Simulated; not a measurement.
# C2H3FN2: molecular dynamics

Aim: follow the molecule's vibrations and see whether its bonds hold. The start is relaxed first. Runs: 166 steps of 0.25 fs at constant energy, with velocities drawn for 700 K; 166 steps of 0.5 fs under a Langevin thermostat at 300 K; 166 steps of 1 fs under a Nosé-Hoover thermostat at 200 K. SMILES of the start: NC1(F)C=N1.

Method: RKS PBE-D4/6-31G.

**1. The starting structure**

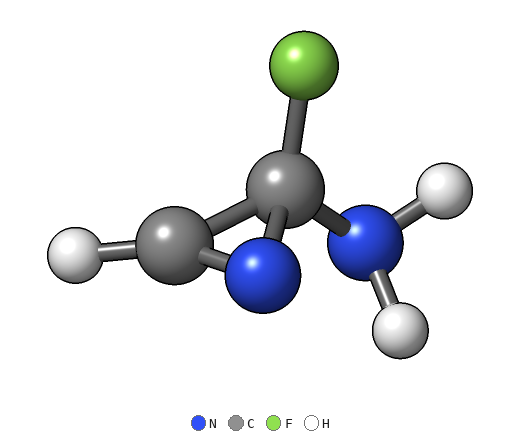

Start, viewed from a chosen angle; nitrogen blue, carbon grey, fluorine green, hydrogen white.

Structure file:

```xyz
8

N    -0.5299   -0.1859    1.0959
C     0.3484   -0.1770   -0.0154
F     1.6113   -0.5804    0.2187
C    -0.0548   -0.0652   -1.3453
N     0.1914    1.0347   -0.9070
H    -1.0029    0.8030    1.0669
H    -0.0053   -0.1539    1.9471
H    -0.4660   -0.7322   -2.1168
```

**2. Preparing the start**

input.yaml reads:

```yaml
crystal:
  periodic: [false, false, false]
  atoms:
    - { symbol: "N", position_ang: [-0.5299, -0.1859, 1.0959] }
    - { symbol: C, position_ang: [0.3484, -0.177, -0.0154] }
    - { symbol: F, position_ang: [1.6113, -0.5804, 0.2187] }
    - { symbol: C, position_ang: [-0.0548, -0.0652, -1.3453] }
    - { symbol: "N", position_ang: [0.1914, 1.0347, -0.907] }
    - { symbol: H, position_ang: [-1.0029, 0.803, 1.0669] }
    - { symbol: H, position_ang: [-0.0053, -0.1539, 1.9471] }
    - { symbol: H, position_ang: [-0.466, -0.7322, -2.1168] }
basis:
  gaussian: { orbitals: "6-31G" }
hamiltonian:
  xc: pbe
  dispersion: d4
relax:
  f_tol: 0.02
  max_steps: 40
```

Command:

```console
$ dft run input.yaml --threads 1 --pin off --max-ram 2048MiB --backend cpu --events-out ev --progress --plain --runs-dir out
```

The log of the run, cut to the lines that bear on the results:

```text
Warning: RAYON_NUM_THREADS=1 ignored (pool sized by the plan → 1); use --threads N
[...]
Functional definition: PBE
[...]
758 factors; integrals over basis functions are off by at most 1.5e-4 eV
[...]
mean field -7805.14001103 eV, -286.8336048914 hartree, gradient 3.7e-5 eV, S^2 0.000000; 0 other end points of the search recorded, 0 dependent functions left out
[...]
reference -7805.14002906 eV, -286.8336055542 hartree; 19, 19 occupied and 32, 32 virtual orbitals, 758 factors
relax step   1: F+E_penalty+E_count = -7805.27357651 eV  Δ(F+E_penalty+E_count) = +0.000e0 eV  max|allowed force component| = 8.234e0 eV/Å  Δτ_max = 0.0000 Å  (25 SCF iters, accepted)
[...]
relax step   4: F+E_penalty+E_count = -7806.21123522 eV  Δ(F+E_penalty+E_count) = +2.916e-3 eV  max|allowed force component| = 1.030e0 eV/Å  Δτ_max = 0.0917 Å  (29 SCF iters, rejected (line search))
[...]
relax step   7: F+E_penalty+E_count = -7806.27307037 eV  Δ(F+E_penalty+E_count) = -2.024e-3 eV  max|allowed force component| = 7.143e-2 eV/Å  Δτ_max = 0.0177 Å  (25 SCF iters, accepted)
[...]
relax step  10: F+E_penalty+E_count = -7806.27476277 eV  Δ(F+E_penalty+E_count) = -8.722e-4 eV  max|allowed force component| = 8.025e-2 eV/Å  Δτ_max = 0.0344 Å  (25 SCF iters, accepted)
[...]
relax step  12: F+E_penalty+E_count = -7806.27653222 eV  Δ(F+E_penalty+E_count) = -4.128e-4 eV  max|allowed force component| = 5.706e-1 eV/Å  Δτ_max = 0.0927 Å  (26 SCF iters, accepted)
[...]
relax step  13: F+E_penalty+E_count = -7806.29974768 eV  Δ(F+E_penalty+E_count) = -2.322e-2 eV  max|allowed force component| = 5.783e-1 eV/Å  Δτ_max = 0.2000 Å  (29 SCF iters, accepted)
[...]
758 factors; integrals over basis functions are off by at most 1.7e-4 eV
mean field -7806.15132965 eV, -286.8707701651 hartree, gradient 1.7e-5 eV, S^2 0.000000; 0 other end points of the search recorded, 0 dependent functions left out
[...]
reference -7806.15134867 eV, -286.8707708641 hartree; 19, 19 occupied and 32, 32 virtual orbitals, 758 factors
```

**3. The output, continued: start relaxed**

Output, continued, cut to the lines that bear on the results:

```text
relax step  14: F+E_penalty+E_count = -7806.28211856 eV  Δ(F+E_penalty+E_count) = +1.763e-2 eV  max|allowed force component| = 1.493e0 eV/Å  Δτ_max = 0.1955 Å  (29 SCF iters, rejected (line search))
[...]
relax step  16: F+E_penalty+E_count = -7806.34945712 eV  Δ(F+E_penalty+E_count) = -2.203e-2 eV  max|allowed force component| = 2.084e-1 eV/Å  Δτ_max = 0.1000 Å  (28 SCF iters, accepted)
[...]
relax step  18: F+E_penalty+E_count = -7806.38375753 eV  Δ(F+E_penalty+E_count) = -7.733e-3 eV  max|allowed force component| = 5.744e-1 eV/Å  Δτ_max = 0.2000 Å  (28 SCF iters, accepted)
[...]
relax step  20: F+E_penalty+E_count = -7806.40368029 eV  Δ(F+E_penalty+E_count) = -1.992e-2 eV  max|allowed force component| = 3.346e-1 eV/Å  Δτ_max = 0.0994 Å  (29 SCF iters, accepted)
[...]
reference -7806.27736524 eV, -286.8754018877 hartree; 19, 19 occupied and 32, 32 virtual orbitals, 758 factors
Total energy: -7806.40817777 eV, -286.8802091597 hartree
Atom 0 at    -0.483210     0.121465     1.111996 Å, force     0.001377     0.002510     0.005446 eV/Å
Atom 1 at     0.320131     0.058208    -0.012828 Å, force     0.014870    -0.003281     0.004504 eV/Å
Atom 2 at     1.737913    -0.117344     0.252570 Å, force    -0.013991     0.001368    -0.000978 eV/Å
Atom 3 at    -0.096712    -0.289489    -1.354534 Å, force    -0.000195     0.006043    -0.002488 eV/Å
Atom 4 at     0.082161     0.995903    -1.226912 Å, force    -0.000985     0.001531    -0.000480 eV/Å
Atom 5 at    -0.383181     0.932252     1.718199 Å, force     0.001033     0.003039    -0.002273 eV/Å
Atom 6 at    -0.728958    -0.746401     1.580512 Å, force    -0.001204    -0.005491    -0.004194 eV/Å
Atom 7 at    -0.355944    -1.011494    -2.124903 Å, force    -0.000904    -0.005718     0.000462 eV/Å
Dipole moment:    -0.386546    -0.434205     0.204255 e Å
```

It took 40 s on 1 thread of an x86-64 CPU, shared host; peak memory 0.16 GiB.

Step by step:

```
step  energy from step 1 (eV)  largest force component (eV/Å)
   1                   0.0000                          8.2340
   2                  -0.7669                          2.5425
   3                  -0.9406                          0.7039
  4x                  -0.9377                          1.0300
   5                  -0.9887                          0.2670
   6                  -0.9975                          0.1285
   7                  -0.9995                          0.0714
   8                  -1.0001                          0.0426
   9                  -1.0003                          0.0228
  10                  -1.0012                          0.0803
  11                  -1.0025                          0.1087
  12                  -1.0030                          0.5706
  13                  -1.0262                          0.5784
 14x                  -1.0085                          1.4925
  15                  -1.0538                          0.3156
  16                  -1.0759                          0.2084
  17                  -1.1024                          0.2006
  18                  -1.1102                          0.5744
 19x                  -1.0691                          1.0258
  20                  -1.1301                          0.3346
  21                  -1.1309                          0.4514
  22                  -1.1344                          0.0683
 23x                  -1.1343                          0.0521
  24                  -1.1346                          0.0149
```

Step 1 is the start. 4 steps were tried and not accepted (marked x).

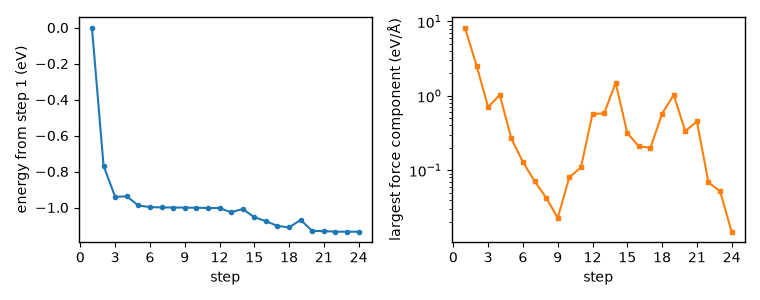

How energy and force went from step to step.

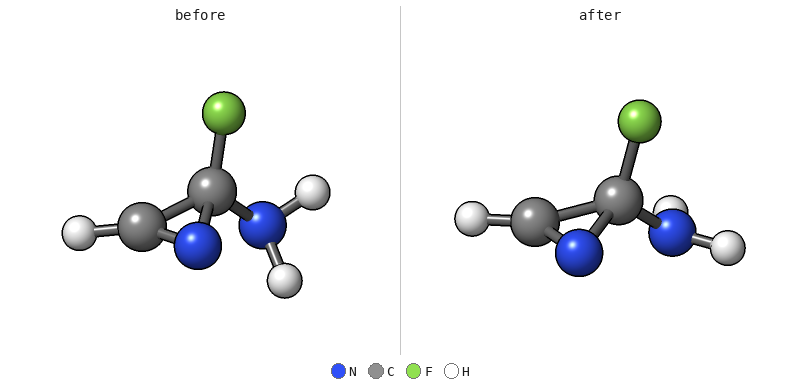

Before and after, at one scale.

After: Bond lengths: N1–C2 1.384 Å, C2–F3 1.453 Å, C2–C4 1.447 Å, C2–N5 1.552 Å, C4–N5 1.304 Å, N1–H6 1.017 Å, N1–H7 1.016 Å, C4–H8 1.087 Å. Angles: N1–C2–F3 115.1°, N1–C2–C4 126.7°, N1–C2–N5 121.3°, F3–C2–C4 114.9°, F3–C2–N5 111.4°, C4–C2–N5 51.4°, C2–N1–H6 117.6°, C2–N1–H7 118.4°, H6–N1–H7 115.4°, C2–C4–N5 68.5°, C2–C4–H8 152.3°, N5–C4–H8 139.2°, C2–N5–C4 60.1°.

**4. Run 1**

166 steps of 0.25 fs at constant energy, with velocities drawn for 700 K, from the relaxed start.

input.yaml reads:

```yaml
crystal:
  periodic: [false, false, false]
  atoms:
    - { symbol: "N", position_ang: [-0.48321, 0.121465, 1.111996] }
    - { symbol: C, position_ang: [0.320131, 0.058208, -0.012828] }
    - { symbol: F, position_ang: [1.737913, -0.117344, 0.25257] }
    - { symbol: C, position_ang: [-0.096712, -0.289489, -1.354534] }
    - { symbol: "N", position_ang: [0.082161, 0.995903, -1.226912] }
    - { symbol: H, position_ang: [-0.383181, 0.932252, 1.718199] }
    - { symbol: H, position_ang: [-0.728958, -0.746401, 1.580512] }
    - { symbol: H, position_ang: [-0.355944, -1.011494, -2.124903] }
basis:
  gaussian: { orbitals: "6-31G" }
hamiltonian:
  xc: pbe
  dispersion: d4
md:
  timestep: 0.25
  n_steps: 166
  ensemble: nve
  temperature: 700.0
  initial_velocities: maxwell_boltzmann
  seed: 316069
```

Command:

```console
$ dft run input.yaml --threads 1 --pin off --max-ram 2048MiB --backend cpu --events-out ev --progress --plain --runs-dir out
```

The log of the run, cut to the lines that bear on the results:

```text
Warning: RAYON_NUM_THREADS=1 ignored (pool sized by the plan → 1); use --threads N
[...]
[... 1 set-up line as earlier in the session ...]
[...]
760 factors; integrals over basis functions are off by at most 1.7e-4 eV
[...]
mean field -7806.27726337 eV, -286.8753981441 hartree, gradient 6.5e-5 eV, S^2 0.000000; 0 other end points of the search recorded, 0 dependent functions left out
[...]
reference -7806.27728287 eV, -286.8753988607 hartree; 19, 19 occupied and 32, 32 virtual orbitals, 760 factors
md step     0: t =     0.00 fs  T =   700.0 K  F+E_penalty+E_count = -7806.40807591 eV  E_kin = 0.542892 eV  conserved = -7805.86518391 eV  (24 SCF iters)
[...]
md step    21: t =     5.25 fs  T =   372.2 K  F+E_penalty+E_count = -7806.15351171 eV  E_kin = 0.288666 eV  conserved = -7805.86484596 eV  (27 SCF iters)
[...]
md step    42: t =    10.50 fs  T =   440.8 K  F+E_penalty+E_count = -7806.20678367 eV  E_kin = 0.341886 eV  conserved = -7805.86489790 eV  (26 SCF iters)
[...]
md step    63: t =    15.75 fs  T =   259.8 K  F+E_penalty+E_count = -7806.06609781 eV  E_kin = 0.201456 eV  conserved = -7805.86464179 eV  (28 SCF iters)
[...]
md step    82: t =    20.50 fs  T =   353.8 K  F+E_penalty+E_count = -7806.13912280 eV  E_kin = 0.274403 eV  conserved = -7805.86471958 eV  (27 SCF iters)
md step    83: t =    20.75 fs  T =   344.6 K  F+E_penalty+E_count = -7806.13199420 eV  E_kin = 0.267287 eV  conserved = -7805.86470734 eV  (28 SCF iters)
```

**5. The output, continued: dynamics from the start**

Output, continued, cut to the lines that bear on the results:

```text
md step    84: t =    21.00 fs  T =   337.4 K  F+E_penalty+E_count = -7806.12641430 eV  E_kin = 0.261706 eV  conserved = -7805.86470831 eV  (27 SCF iters)
[...]
md step   104: t =    26.00 fs  T =   210.7 K  F+E_penalty+E_count = -7806.02788636 eV  E_kin = 0.163417 eV  conserved = -7805.86446984 eV  (27 SCF iters)
[...]
md step   124: t =    31.00 fs  T =   374.9 K  F+E_penalty+E_count = -7806.15549822 eV  E_kin = 0.290733 eV  conserved = -7805.86476505 eV  (28 SCF iters)
[...]
md step   144: t =    36.00 fs  T =   269.3 K  F+E_penalty+E_count = -7806.07350906 eV  E_kin = 0.208835 eV  conserved = -7805.86467409 eV  (28 SCF iters)
[...]
md step   164: t =    41.00 fs  T =   466.6 K  F+E_penalty+E_count = -7806.22675881 eV  E_kin = 0.361840 eV  conserved = -7805.86491863 eV  (26 SCF iters)
[...]
md step   166: t =    41.50 fs  T =   462.0 K  F+E_penalty+E_count = -7806.22320680 eV  E_kin = 0.358290 eV  conserved = -7805.86491651 eV  (27 SCF iters)
Total energy: -7806.22322620 eV, -286.8734123148 hartree
Atom 0 at    -0.422326     0.052879     1.154000 Å, force    -1.571093     0.155926     0.727994 eV/Å
Atom 1 at     0.331176     0.020709     0.003285 Å, force     0.882993     0.576353    -0.144351 eV/Å
Atom 2 at     1.744600    -0.079635     0.288984 Å, force    -0.747485    -0.089191    -0.214572 eV/Å
Atom 3 at    -0.141533    -0.277014    -1.329095 Å, force     0.156767     0.422890     0.419526 eV/Å
Atom 4 at     0.092894     1.019658    -1.343752 Å, force    -0.111379    -0.821784     0.256708 eV/Å
Atom 5 at    -0.245537     0.690985     1.965986 Å, force     0.168960    -0.630227    -1.211521 eV/Å
Atom 6 at    -1.421176    -0.236884     1.051658 Å, force     1.118506     0.230295     0.251074 eV/Å
Atom 7 at    -0.520109    -1.069322    -1.985359 Å, force     0.102731     0.155738    -0.084858 eV/Å
Dipole moment:    -0.631884    -0.297715     0.251579 e Å
```

Wall time 3.9 min (1 thread of an x86-64 CPU, shared host); peak memory 0.13 GiB.

**6. Frames and traces**

One step in 7; energies are changes from step 0:

```
time (fs)  T (K)  potential energy change (meV/atom)  total energy change (meV/atom)
      0.0    700                                 0.0                            0.00
      1.8    552                                14.4                            0.05
      3.5    403                                28.9                            0.07
      5.2    372                                31.8                            0.04
      7.0    339                                35.1                            0.08
      8.8    459                                23.4                            0.02
     10.5    441                                25.2                            0.04
     12.2    326                                36.3                            0.07
     14.0    326                                36.3                            0.03
     15.8    260                                42.7                            0.07
     17.5    325                                36.4                            0.05
     19.2    408                                28.3                            0.02
     21.0    337                                35.2                            0.06
     22.8    324                                36.5                            0.04
     24.5    266                                42.1                            0.04
     26.2    220                                46.6                            0.09
     28.0    376                                31.5                            0.02
     29.8    390                                30.1                            0.05
     31.5    373                                31.8                            0.05
     33.2    338                                35.2                            0.03
     35.0    242                                44.5                            0.08
     36.8    323                                36.6                            0.03
     38.5    388                                30.3                            0.06
     40.2    454                                23.8                            0.04
     41.5    462                                23.1                            0.03
```

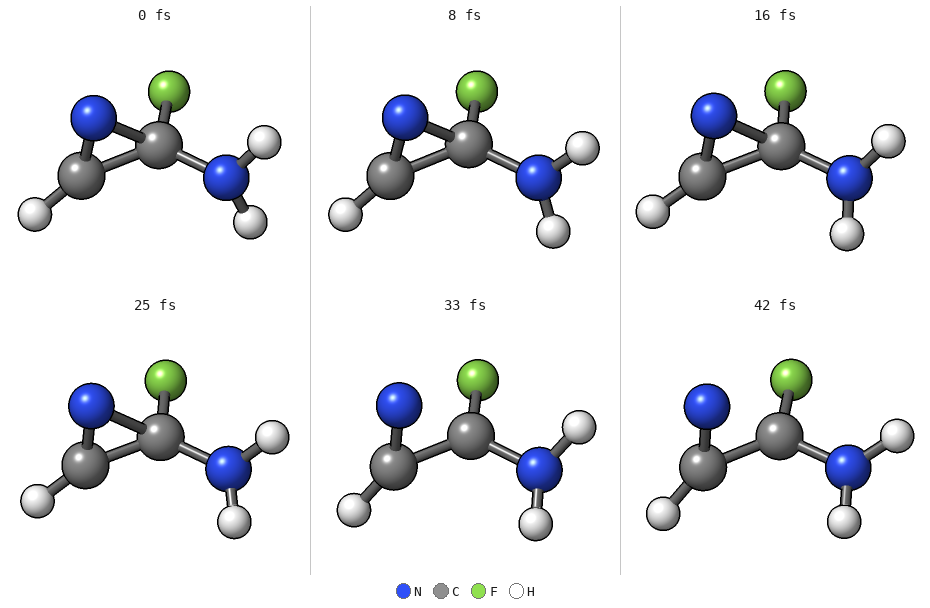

The system at six times, viewed from a chosen angle. Sticks join atoms within a bonding distance in each frame.

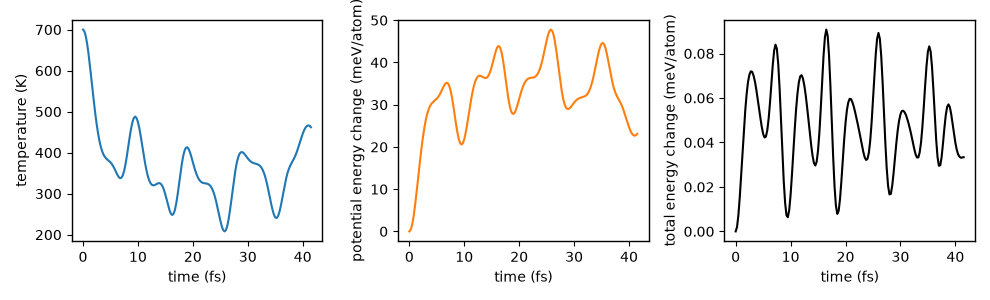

Traces against time; each panel has its own scale.

**7. Snapshots as a file**

Positions (Å) and forces (eV/Å):

```xyz
8
time_fs=5.2 T=372 dE=0.2546
N    -0.475    0.117    1.135   -0.586    0.319    0.838
C     0.317    0.087   -0.025   -0.510   -1.061    1.702
F     1.727   -0.107    0.227    0.240    0.032    0.155
C    -0.092   -0.293   -1.369   -0.107   -1.067    0.698
N     0.108    0.969   -1.204   -0.117    1.837   -0.993
H    -0.468    0.848    1.867    0.689    0.194   -1.167
H    -0.970   -0.669    1.567    0.464   -0.428   -1.040
H    -0.317   -1.062   -2.101   -0.074    0.173   -0.193
8
time_fs=10.5 T=441 dE=0.2013
N    -0.472    0.113    1.165   -0.602   -1.905   -1.683
C     0.305    0.093   -0.004   -0.325   -1.168    0.441
F     1.719   -0.096    0.204    0.313   -0.014    0.542
C    -0.089   -0.313   -1.369    0.052    0.517    1.351
N     0.131    0.970   -1.198   -0.435    0.520   -1.224
H    -0.405    0.857    1.819    0.057    0.665    0.627
H    -1.141   -0.677    1.326    0.986    1.180    0.022
H    -0.295   -1.072   -2.122   -0.048    0.204   -0.076
8
time_fs=15.5 T=272 dE=0.3327
N    -0.472    0.097    1.172    1.817    1.639   -0.646
C     0.287    0.077    0.023    0.816   -0.496   -1.343
F     1.715   -0.086    0.188    0.225   -0.109    0.867
C    -0.086   -0.324   -1.343   -0.052    1.572    0.657
N     0.145    0.982   -1.213   -0.633   -0.876   -0.574
H    -0.332    0.916    1.798   -0.754   -1.200   -0.307
H    -1.187   -0.577    1.144   -1.429   -0.613    1.079
H    -0.286   -1.032   -2.155    0.012    0.083    0.268
8
time_fs=20.8 T=345 dE=0.2761
N    -0.457    0.086    1.162   -2.586   -1.934   -0.094
C     0.285    0.049    0.028    1.257    0.244   -0.763
F     1.715   -0.077    0.184    0.210   -0.263    0.998
C    -0.084   -0.306   -1.304   -0.482    0.544   -1.026
N     0.149    0.981   -1.239   -0.479    0.000   -0.042
H    -0.394    0.841    1.803    0.246    0.877    0.677
H    -1.386   -0.447    1.177    1.928    0.925    0.071
H    -0.277   -0.981   -2.132   -0.093   -0.394    0.179
8
time_fs=26.0 T=211 dE=0.3802
N    -0.467    0.062    1.157    1.878    1.956    1.301
C     0.309    0.027    0.019    0.226    0.747    1.056
F     1.717   -0.071    0.194    0.288   -0.348    0.970
C    -0.093   -0.278   -1.286   -0.759   -1.518   -2.021
N     0.144    0.982   -1.267   -0.214    1.401    0.062
H    -0.402    0.832    1.853    0.880   -0.361   -0.760
H    -1.377   -0.260    1.233   -2.142   -1.654   -0.670
H    -0.291   -1.016   -2.060   -0.156   -0.225    0.061
8
time_fs=31.0 T=375 dE=0.2526
N    -0.471    0.056    1.170   -0.631   -0.431   -0.694
C     0.335    0.019    0.024   -1.202    0.300   -0.301
F     1.723   -0.070    0.215    0.440   -0.315    0.856
C    -0.115   -0.276   -1.305    0.158   -0.533   -0.069
N     0.135    1.002   -1.293   -0.381    0.050   -0.001
H    -0.234    0.808    1.806   -0.345    0.059    0.446
H    -1.482   -0.290    1.140    2.110    0.667   -0.005
H    -0.342   -1.103   -1.981   -0.149    0.203   -0.232
8
time_fs=36.2 T=287 dE=0.3211
N    -0.465    0.052    1.173    3.455    0.657   -1.283
C     0.341    0.018    0.025   -0.784    0.144   -1.192
F     1.734   -0.074    0.249   -0.091   -0.192    0.448
C    -0.135   -0.284   -1.328    0.712    0.865    1.170
N     0.118    1.024   -1.319   -0.511   -1.563    0.119
H    -0.148    0.761    1.826   -0.836   -0.075    0.542
H    -1.373   -0.273    1.029   -1.939   -0.314    0.453
H    -0.429   -1.141   -1.951   -0.006    0.477   -0.257
8
time_fs=41.5 T=462 dE=0.1849
N    -0.422    0.053    1.154   -1.571    0.156    0.728
C     0.331    0.021    0.003    0.883    0.576   -0.144
F     1.745   -0.080    0.289   -0.748   -0.089   -0.215
C    -0.141   -0.277   -1.329    0.157    0.423    0.419
N     0.093    1.020   -1.344   -0.111   -0.822    0.257
H    -0.245    0.691    1.966    0.169   -0.630   -1.212
H    -1.421   -0.237    1.052    1.119    0.230    0.251
H    -0.520   -1.069   -1.985    0.103    0.156   -0.085
```

Reading of run 1. The temperature starts at 700 K and averages 339 K in the second half, where it ranges from 208 to 467 K; a mean near half the start is what vibrations about a minimum give, since they share energy equally between motion and strain. The total energy strays from its start by at most 0.09 meV/atom, 0.3 % of the mean kinetic energy, so a step of 0.25 fs is short enough over this time. No bond forms or breaks.

**8. Run 2**

166 steps of 0.5 fs under a Langevin thermostat at 300 K, from the relaxed start.

input.yaml: that of step 4 with these lines changed.

```diff
@@ -17,7 +17,8 @@
 md:
-  timestep: 0.25
+  timestep: 0.5
   n_steps: 166
-  ensemble: nve
-  temperature: 700.0
+  ensemble: nvt_langevin
+  temperature: 300.0
   initial_velocities: maxwell_boltzmann
-  seed: 316069
+  seed: 894308
+  friction: 0.02
```

Command:

```console
$ dft run input.yaml --threads 1 --pin off --max-ram 2048MiB --backend cpu --events-out ev --progress --plain --runs-dir out
```

The log of the run, cut to the lines that bear on the results:

```text
Warning: RAYON_NUM_THREADS=1 ignored (pool sized by the plan → 1); use --threads N
[...]
[... 1 set-up line as earlier in the session ...]
[...]
760 factors; integrals over basis functions are off by at most 1.7e-4 eV
[...]
mean field -7806.27726337 eV, -286.8753981441 hartree, gradient 6.5e-5 eV, S^2 0.000000; 0 other end points of the search recorded, 0 dependent functions left out
[...]
reference -7806.27728287 eV, -286.8753988607 hartree; 19, 19 occupied and 32, 32 virtual orbitals, 760 factors
md step     0: t =     0.00 fs  T =   262.5 K  F+E_penalty+E_count = -7806.40807591 eV  E_kin = 0.271446 eV  (24 SCF iters)
[...]
md step    22: t =    11.00 fs  T =   216.7 K  F+E_penalty+E_count = -7806.28657108 eV  E_kin = 0.224065 eV  (27 SCF iters)
[...]
md step    44: t =    22.00 fs  T =   253.2 K  F+E_penalty+E_count = -7806.27858585 eV  E_kin = 0.261795 eV  (26 SCF iters)
[...]
md step    66: t =    33.00 fs  T =   288.6 K  F+E_penalty+E_count = -7806.26192963 eV  E_kin = 0.298437 eV  (26 SCF iters)
[...]
md step    86: t =    43.00 fs  T =   433.3 K  F+E_penalty+E_count = -7806.21614799 eV  E_kin = 0.448056 eV  (26 SCF iters, 3 dispersion substeps)
md step    87: t =    43.50 fs  T =   391.2 K  F+E_penalty+E_count = -7806.20011996 eV  E_kin = 0.404509 eV  (26 SCF iters, 3 dispersion substeps)
```

(Continued in part 2 of 2.)
